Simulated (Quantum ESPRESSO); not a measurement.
# Tuning the work function of Ta(100), part 7 of 8

Aim: how a monolayer of each of several elements shifts the work function of Ta(100).

Quantum ESPRESSO 7.5; plane-wave DFT, PBE, GBRV ultrasoft pseudopotentials.

So far. Step 10 (Ground state, Br overlayer): Inside the slab this potential holds the local part of the pseudopotentials, which can be repulsive at the nuclei; only its value in the vacuum has a meaning of its own. Step 11 (Projections on atomic orbitals, Br overlayer): The atomic orbitals miss 0.1 % of the occupied states; for empty states the projections can miss much more.

**12. Relaxation with pw.x, I overlayer**

System of this step: Ta(100), 5 layers, one monolayer of I on hollow sites. The cell holds 6 atoms: 5 Ta and 1 I. Cell: a = 3.310 Å, b = 3.310 Å, c = 25.620 Å, α = 90.0°, β = 90.0°, γ = 90.0°. It derives from Ta. Vacuum lies along c.

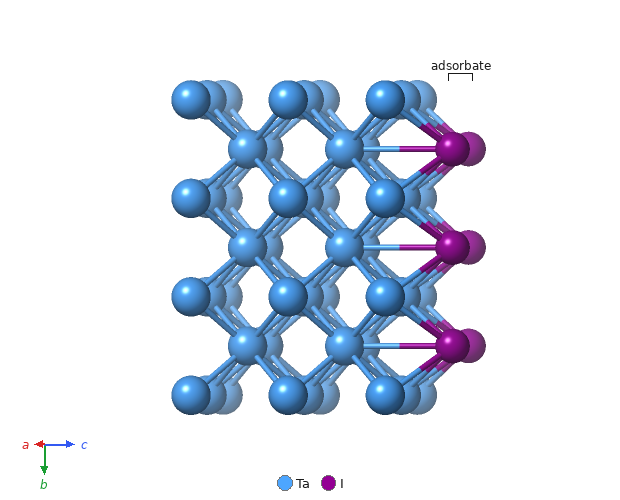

The cell of this step (tantalum blue, iodine purple). 2×3×1 cells are drawn. Some periodic images of atoms are drawn too.

Contents of I.relax.in:

```
&control
  prefix = 'I.relax'
  outdir = './out'
  pseudo_dir = './pseudo'
  nstep = 40
  forc_conv_thr = 0.001
  calculation = 'relax'
/
&system
  ibrav = 0
  nat = 6
  ntyp = 2
  ecutwfc = 40
  ecutrho = 200
  occupations = 'smearing'
  smearing = 'mv'
  degauss = 0.02
/
&electrons
  conv_thr = 1e-07
  mixing_beta = 0.4
  electron_maxstep = 120
  mixing_mode = 'local-TF'
/
&ions
/
ATOMIC_SPECIES
  Ta  180.9479  ta_pbe_v1.uspp.F.UPF
  I   126.9045  i_pbe_v1.uspp.F.UPF
CELL_PARAMETERS angstrom
  3.31000000000000 0.00000000000000 0.00000000000000
  0.00000000000000 3.31000000000000 0.00000000000000
  0.00000000000000 0.00000000000000 25.62000000000000
ATOMIC_POSITIONS crystal
  Ta  0.000000000000 0.000000000000 0.323965651835 0 0 0
  Ta  0.500000000000 0.500000000000 0.388563622170 0 0 0
  Ta  0.000000000000 0.000000000000 0.453161592506 0 0 0
  Ta  0.500000000000 0.500000000000 0.517759562842
  Ta  0.000000000000 0.000000000000 0.582357533177
  I   0.500000000000 0.500000000000 0.661102126939
K_POINTS automatic
  8 8 1 0 0 0
```

Command:

```sh
OMP_NUM_THREADS=1 mpirun -n 4 pw.x -nk 4 -in I.relax.in > I.relax.out
```

Log:

```text
[banner, memory and clock lines left out]
Program PWSCF v.7.5 starts
[...]
Message from routine setup:
[...]
number of electrons       =        72.00
     number of Kohn-Sham states=           43
     kinetic-energy cutoff     =      40.0000  Ry
     charge density cutoff     =     200.0000  Ry
[...]
number of k points=    15  Marzari-Vanderbilt smearing, width (Ry)=  0.0200
[...]
Dense  grid:    90381 G-vectors     FFT dimensions: (  30,  30, 225)
[...]
negative rho (up, down):  4.731E-01 0.000E+00
     Starting wfcs are   69 randomized atomic wfcs
[...]
negative rho (up, down):  4.778E-01 0.000E+00
[...]
estimated scf accuracy    <       7.68955198 Ry
[...]
negative rho (up, down):  4.892E-01 0.000E+00
[...]
estimated scf accuracy    <       3.93366631 Ry
[...]
negative rho (up, down):  4.895E-01 0.000E+00
[...]
estimated scf accuracy    <       2.16692678 Ry
[...]
negative rho (up, down):  4.920E-01 0.000E+00
[...]
estimated scf accuracy    <       3.65190126 Ry
[...]
negative rho (up, down):  4.910E-01 0.000E+00
[...]
estimated scf accuracy    <       1.67800316 Ry
[...]
negative rho (up, down):  4.908E-01 0.000E+00
[...]
estimated scf accuracy    <       0.21621318 Ry
[...]
negative rho (up, down):  4.914E-01 0.000E+00
[...]
estimated scf accuracy    <       0.18813928 Ry
[...]
negative rho (up, down):  4.905E-01 0.000E+00
[...]
estimated scf accuracy    <       0.11300615 Ry
[...]
negative rho (up, down):  4.906E-01 0.000E+00
[...]
estimated scf accuracy    <       0.03676328 Ry
[...]
negative rho (up, down):  4.912E-01 0.000E+00
[...]
estimated scf accuracy    <       0.04262026 Ry
[...]
negative rho (up, down):  4.915E-01 0.000E+00
[...]
estimated scf accuracy    <       0.00638016 Ry
[...]
negative rho (up, down):  4.914E-01 0.000E+00
[...]
estimated scf accuracy    <       0.01382305 Ry
[...]
negative rho (up, down):  4.938E-01 0.000E+00
[...]
estimated scf accuracy    <       0.00137946 Ry
[...]
negative rho (up, down):  4.923E-01 0.000E+00
[...]
estimated scf accuracy    <       0.00075710 Ry
[...]
negative rho (up, down):  4.928E-01 0.000E+00
[...]
estimated scf accuracy    <       0.00031816 Ry
[...]
negative rho (up, down):  4.921E-01 0.000E+00
[...]
estimated scf accuracy    <       0.00003416 Ry
[...]
negative rho (up, down):  4.917E-01 0.000E+00
[...]
estimated scf accuracy    <       0.00001172 Ry
[...]
negative rho (up, down):  4.917E-01 0.000E+00
[...]
estimated scf accuracy    <       0.00000434 Ry
[...]
negative rho (up, down):  4.917E-01 0.000E+00
[...]
estimated scf accuracy    <       0.00000151 Ry
[...]
negative rho (up, down):  4.917E-01 0.000E+00
[...]
estimated scf accuracy    <       0.00000035 Ry
[...]
negative rho (up, down):  4.917E-01 0.000E+00
[...]
estimated scf accuracy    <       0.00000021 Ry
[...]
negative rho (up, down):  4.917E-01 0.000E+00
[...]
the Fermi energy is     4.9751 ev
!    total energy              =    -774.85876963 Ry
     estimated scf accuracy    <       0.00000002 Ry
     smearing contrib. (-TS)   =      -0.00169568 Ry
     internal energy E=F+TS    =    -774.85707395 Ry
[...]
one-electron contribution =   -5386.80675131 Ry
     hartree contribution      =    2695.17130913 Ry
     xc contribution           =    -259.43234907 Ry
     ewald contribution        =    2176.21071730 Ry
     convergence has been achieved in  22 iterations
     negative rho (up, down):  4.917E-01 0.000E+00
[...]
Total force =     0.020587     Total SCF correction =     0.000286
[...]
negative rho (up, down):  4.916E-01 0.000E+00
[...]
negative rho (up, down):  4.916E-01 0.000E+00
[...]
estimated scf accuracy    <       0.00019433 Ry
[...]
negative rho (up, down):  4.916E-01 0.000E+00
[...]
estimated scf accuracy    <       0.00005862 Ry
[...]
negative rho (up, down):  4.916E-01 0.000E+00
[...]
estimated scf accuracy    <       0.00002597 Ry
[...]
negative rho (up, down):  4.916E-01 0.000E+00
[...]
estimated scf accuracy    <       0.00000614 Ry
[...]
negative rho (up, down):  4.916E-01 0.000E+00
[...]
estimated scf accuracy    <       0.00000143 Ry
[...]
negative rho (up, down):  4.916E-01 0.000E+00
[...]
estimated scf accuracy    <       0.00000028 Ry
[...]
negative rho (up, down):  4.916E-01 0.000E+00
[...]
estimated scf accuracy    <       0.00000020 Ry
[...]
negative rho (up, down):  4.916E-01 0.000E+00
[...]
estimated scf accuracy    <       0.00000016 Ry
[...]
negative rho (up, down):  4.916E-01 0.000E+00
[...]
the Fermi energy is     4.9817 ev
!    total energy              =    -774.85916888 Ry
     estimated scf accuracy    <       0.00000002 Ry
     smearing contrib. (-TS)   =      -0.00177461 Ry
     internal energy E=F+TS    =    -774.85739427 Ry
[...]
one-electron contribution =   -5387.98129744 Ry
     hartree contribution      =    2695.76899593 Ry
     xc contribution           =    -259.43554706 Ry
     ewald contribution        =    2176.79045430 Ry
     convergence has been achieved in   9 iterations
     negative rho (up, down):  4.916E-01 0.000E+00
[...]
Total force =     0.018379     Total SCF correction =     0.000377
[...]
WARNING: bfgs curvature condition failed, Theta= 0.903
[...]
negative rho (up, down):  4.913E-01 0.000E+00
[...]
negative rho (up, down):  4.913E-01 0.000E+00
[...]
estimated scf accuracy    <       0.00017138 Ry
[...]
negative rho (up, down):  4.913E-01 0.000E+00
[...]
estimated scf accuracy    <       0.00006455 Ry
[...]
negative rho (up, down):  4.913E-01 0.000E+00
[...]
estimated scf accuracy    <       0.00002516 Ry
[...]
negative rho (up, down):  4.913E-01 0.000E+00
[...]
estimated scf accuracy    <       0.00000806 Ry
[...]
negative rho (up, down):  4.913E-01 0.000E+00
[...]
estimated scf accuracy    <       0.00000046 Ry
[...]
negative rho (up, down):  4.913E-01 0.000E+00
[...]
estimated scf accuracy    <       0.00000043 Ry
[...]
negative rho (up, down):  4.913E-01 0.000E+00
[...]
estimated scf accuracy    <       0.00000011 Ry
[...]
negative rho (up, down):  4.913E-01 0.000E+00
[...]
estimated scf accuracy    <       0.00000008 Ry
[...]
negative rho (up, down):  4.913E-01 0.000E+00
[...]
estimated scf accuracy    <       0.00000002 Ry
[...]
estimated scf accuracy    <       0.00000574 Ry
[...]
negative rho (up, down):  4.923E-01 0.000E+00
[...]
estimated scf accuracy    <       0.00000071 Ry
[...]
negative rho (up, down):  4.923E-01 0.000E+00
[...]
estimated scf accuracy    <       0.00000052 Ry
[...]
negative rho (up, down):  4.924E-01 0.000E+00
[...]
estimated scf accuracy    <       0.00000016 Ry
[...]
negative rho (up, down):  4.924E-01 0.000E+00
[...]
estimated scf accuracy    <       0.00000013 Ry
[...]
negative rho (up, down):  4.924E-01 0.000E+00
[...]
estimated scf accuracy    <       0.00000006 Ry
[...]
negative rho (up, down):  4.924E-01 0.000E+00
[...]
estimated scf accuracy    <       0.00000002 Ry
[...]
negative rho (up, down):  4.924E-01 0.000E+00
[...]
estimated scf accuracy    <          7.6E-09 Ry
[...]
negative rho (up, down):  4.924E-01 0.000E+00
[...]
estimated scf accuracy    <          6.3E-09 Ry
[...]
negative rho (up, down):  4.924E-01 0.000E+00
[...]
the Fermi energy is     5.0177 ev
!    total energy              =    -774.86058321 Ry
     estimated scf accuracy    <          2.2E-09 Ry
     smearing contrib. (-TS)   =      -0.00195454 Ry
     internal energy E=F+TS    =    -774.85862867 Ry
[...]
one-electron contribution =   -5395.41393055 Ry
     hartree contribution      =    2699.53347682 Ry
     xc contribution           =    -259.45198978 Ry
     ewald contribution        =    2180.47381483 Ry
     convergence has been achieved in  14 iterations
     negative rho (up, down):  4.924E-01 0.000E+00
[...]
Total force =     0.013094     Total SCF correction =     0.000093
[...]
negative rho (up, down):  4.936E-01 0.000E+00
[...]
negative rho (up, down):  4.936E-01 0.000E+00
[...]
estimated scf accuracy    <       0.00118638 Ry
[...]
negative rho (up, down):  4.935E-01 0.000E+00
[...]
estimated scf accuracy    <       0.00053318 Ry
[...]
negative rho (up, down):  4.935E-01 0.000E+00
[...]
estimated scf accuracy    <       0.00020797 Ry
[...]
negative rho (up, down):  4.934E-01 0.000E+00
[...]
estimated scf accuracy    <       0.00002914 Ry
[...]
negative rho (up, down):  4.934E-01 0.000E+00
[...]
estimated scf accuracy    <       0.00000892 Ry
[...]
negative rho (up, down):  4.934E-01 0.000E+00
[...]
estimated scf accuracy    <       0.00000084 Ry
[...]
negative rho (up, down):  4.934E-01 0.000E+00
[...]
estimated scf accuracy    <       0.00000102 Ry
[...]
negative rho (up, down):  4.934E-01 0.000E+00
[...]
estimated scf accuracy    <       0.00000046 Ry
[...]
negative rho (up, down):  4.935E-01 0.000E+00
[...]
estimated scf accuracy    <       0.00000036 Ry
[...]
negative rho (up, down):  4.935E-01 0.000E+00
[...]
estimated scf accuracy    <       0.00000028 Ry
[...]
negative rho (up, down):  4.935E-01 0.000E+00
[...]
estimated scf accuracy    <       0.00000004 Ry
[...]
negative rho (up, down):  4.935E-01 0.000E+00
[...]
estimated scf accuracy    <       0.00000001 Ry
[...]
negative rho (up, down):  4.935E-01 0.000E+00
[...]
estimated scf accuracy    <       0.00000002 Ry
[...]
negative rho (up, down):  4.935E-01 0.000E+00
[...]
the Fermi energy is     5.0407 ev
!    total energy              =    -774.86124928 Ry
     estimated scf accuracy    <          2.9E-09 Ry
     smearing contrib. (-TS)   =      -0.00192107 Ry
     internal energy E=F+TS    =    -774.85932821 Ry
[...]
one-electron contribution =   -5401.37937366 Ry
     hartree contribution      =    2702.54810908 Ry
     xc contribution           =    -259.46408699 Ry
     ewald contribution        =    2183.43602335 Ry
     convergence has been achieved in  14 iterations
     negative rho (up, down):  4.935E-01 0.000E+00
[...]
Total force =     0.012479     Total SCF correction =     0.000113
[...]
negative rho (up, down):  4.933E-01 0.000E+00
[...]
negative rho (up, down):  4.932E-01 0.000E+00
[...]
estimated scf accuracy    <       0.00205605 Ry
[...]
negative rho (up, down):  4.932E-01 0.000E+00
[...]
estimated scf accuracy    <       0.00092361 Ry
[...]
negative rho (up, down):  4.931E-01 0.000E+00
[...]
estimated scf accuracy    <       0.00039073 Ry
[...]
negative rho (up, down):  4.931E-01 0.000E+00
[...]
estimated scf accuracy    <       0.00003629 Ry
[...]
negative rho (up, down):  4.931E-01 0.000E+00
[...]
estimated scf accuracy    <       0.00001130 Ry
[...]
negative rho (up, down):  4.931E-01 0.000E+00
[...]
estimated scf accuracy    <       0.00000192 Ry
[...]
negative rho (up, down):  4.931E-01 0.000E+00
[...]
estimated scf accuracy    <       0.00000136 Ry
[...]
negative rho (up, down):  4.931E-01 0.000E+00
[...]
estimated scf accuracy    <       0.00000148 Ry
[...]
negative rho (up, down):  4.931E-01 0.000E+00
[...]
estimated scf accuracy    <       0.00000043 Ry
[...]
negative rho (up, down):  4.931E-01 0.000E+00
[...]
estimated scf accuracy    <       0.00000007 Ry
[...]
negative rho (up, down):  4.932E-01 0.000E+00
[...]
estimated scf accuracy    <       0.00000004 Ry
[...]
negative rho (up, down):  4.932E-01 0.000E+00
[...]
estimated scf accuracy    <       0.00000003 Ry
[...]
negative rho (up, down):  4.932E-01 0.000E+00
[...]
estimated scf accuracy    <       0.00000003 Ry
[...]
negative rho (up, down):  4.932E-01 0.000E+00
[...]
the Fermi energy is     5.0882 ev
!    total energy              =    -774.86227088 Ry
     estimated scf accuracy    <          8.3E-10 Ry
     smearing contrib. (-TS)   =      -0.00142439 Ry
     internal energy E=F+TS    =    -774.86084649 Ry
[...]
one-electron contribution =   -5424.20979885 Ry
     hartree contribution      =    2714.03408719 Ry
     xc contribution           =    -259.50354609 Ry
     ewald contribution        =    2194.81841126 Ry
     convergence has been achieved in  12 iterations
     negative rho (up, down):  4.920E-01 0.000E+00
[...]
Total force =     0.011421     Total SCF correction =     0.000082
[...]
negative rho (up, down):  4.915E-01 0.000E+00
[...]
negative rho (up, down):  4.915E-01 0.000E+00
[...]
estimated scf accuracy    <       0.00060879 Ry
[...]
negative rho (up, down):  4.915E-01 0.000E+00
[...]
estimated scf accuracy    <       0.00011029 Ry
[...]
negative rho (up, down):  4.915E-01 0.000E+00
[...]
estimated scf accuracy    <       0.00000389 Ry
[...]
negative rho (up, down):  4.915E-01 0.000E+00
[...]
estimated scf accuracy    <       0.00000119 Ry
[...]
negative rho (up, down):  4.915E-01 0.000E+00
[...]
estimated scf accuracy    <       0.00000030 Ry
[...]
negative rho (up, down):  4.915E-01 0.000E+00
[...]
estimated scf accuracy    <       0.00000008 Ry
[...]
negative rho (up, down):  4.915E-01 0.000E+00
[...]
estimated scf accuracy    <          6.8E-09 Ry
[...]
negative rho (up, down):  4.915E-01 0.000E+00
[...]
estimated scf accuracy    <          1.8E-09 Ry
[...]
negative rho (up, down):  4.915E-01 0.000E+00
[...]
the Fermi energy is     5.0875 ev
!    total energy              =    -774.86247422 Ry
     estimated scf accuracy    <          5.3E-10 Ry
     smearing contrib. (-TS)   =      -0.00138687 Ry
     internal energy E=F+TS    =    -774.86108735 Ry
[...]
one-electron contribution =   -5429.16039461 Ry
     hartree contribution      =    2716.51183227 Ry
     xc contribution           =    -259.50669221 Ry
     ewald contribution        =    2197.29416720 Ry
     convergence has been achieved in   9 iterations
     negative rho (up, down):  4.915E-01 0.000E+00
[...]
Total force =     0.008373     Total SCF correction =     0.000033
[...]
negative rho (up, down):  4.905E-01 0.000E+00
[...]
negative rho (up, down):  4.905E-01 0.000E+00
[...]
```

It took 10 min on 4 MPI ranks of Intel Xeon Platinum 8559C (Emerald Rapids), shared host; peak memory 1.1 GiB.

Relaxation path:

| step | energy less that of the first step (eV) | largest force (eV/Å) |
| --- | --- | --- |
| 1 | 0.0000 | 0.4246 |
| 2 | -0.0054 | 0.4074 |
| 3 | -0.0105 | 0.3885 |
| 4 | -0.0168 | 0.3629 |
| 5 | -0.0247 | 0.3254 |
| 6 | -0.0337 | 0.2662 |
| 7 | -0.0422 | 0.3017 |
| 8 | -0.0453 | 0.3429 |
| 9 | -0.0476 | 0.2826 |
| 10 | -0.0504 | 0.1847 |
| 11 | -0.0531 | 0.1427 |
| 12 | -0.0543 | 0.1562 |
| 13 | -0.0550 | 0.1453 |
| 14 | -0.0559 | 0.1228 |
| 15 | -0.0569 | 0.0833 |
| 16 | -0.0576 | 0.0205 |

The atoms that moved most (Å):

| atom | dx | dy | dz | length |
| --- | --- | --- | --- | --- |
| I6 | 0.000 | 0.000 | -0.240 | 0.240 |
| Ta5 | 0.000 | 0.000 | -0.034 | 0.034 |
| Ta4 | 0.000 | 0.000 | -0.007 | 0.007 |

The relaxation lowers the energy by 10 meV an atom. On the free atoms the largest force ends at 0.020 eV/Å.

This step gave:

- free energy: -10542.5483 eV
- Fermi energy: 5.084 eV

[end of part 7 of 8]

[Logs are printed without paths, hosts, clocks, repeated set-up lines and the standing remarks that a program may print on its own settings, such as how far it seeks lower states.]

[Hosts, paths, dates, database ids (printed as entryN), source tags and the programs' standing remarks are cut or masked in the printed files.]

[Maps of the electrostatic potential energy from the unnamed code leave out the sawtooth potential of an applied field or a dipole correction, so their vacuum need not be flat; planar profiles and work functions include it.]
